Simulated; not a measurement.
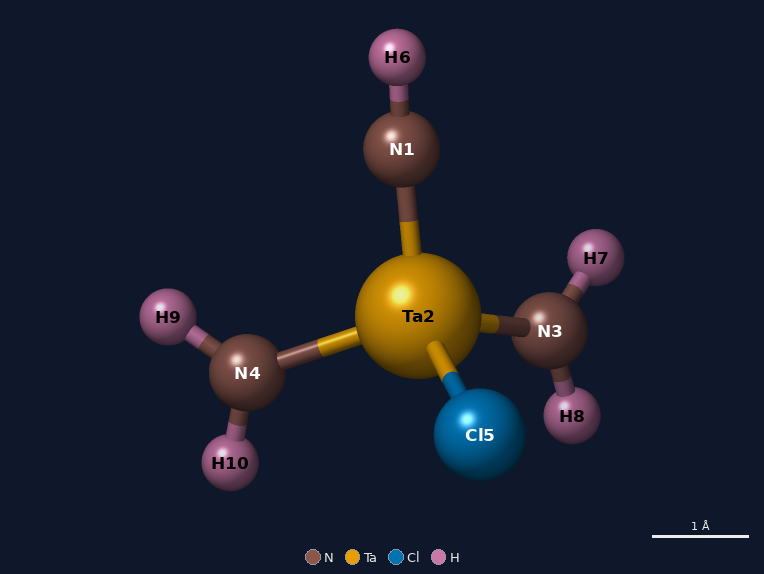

The view is orthographic, and the bar gives the scale. Charge 0, singlet. The geometry was computed by an optimisation with PBE-D4/def2-SVP. No frequency run is at hand to confirm it as a minimum.

Reconstruct the coordinates (Å) as seen: x to the right, y up, z towards the viewer, origin at the mean of the atomic positions.

```xyz
10
ClH5N3Ta
N   -0.04   1.70   0.77
Ta   0.13  -0.05   0.48
N    1.50  -0.20  -0.95
N   -1.66  -0.64  -0.16
Cl   0.77  -1.29   2.38
H   -0.09   2.66   1.12
H    1.99   0.56  -1.43
H    1.74  -1.09  -1.41
H   -2.49  -0.06  -0.30
H   -1.84  -1.58  -0.53
```

A run of the calculation behind this (10 atoms in its input) took 19 s of wall time on 4 threads of Intel Xeon Platinum 8488C. The host was shared with other jobs. The program was a development build.
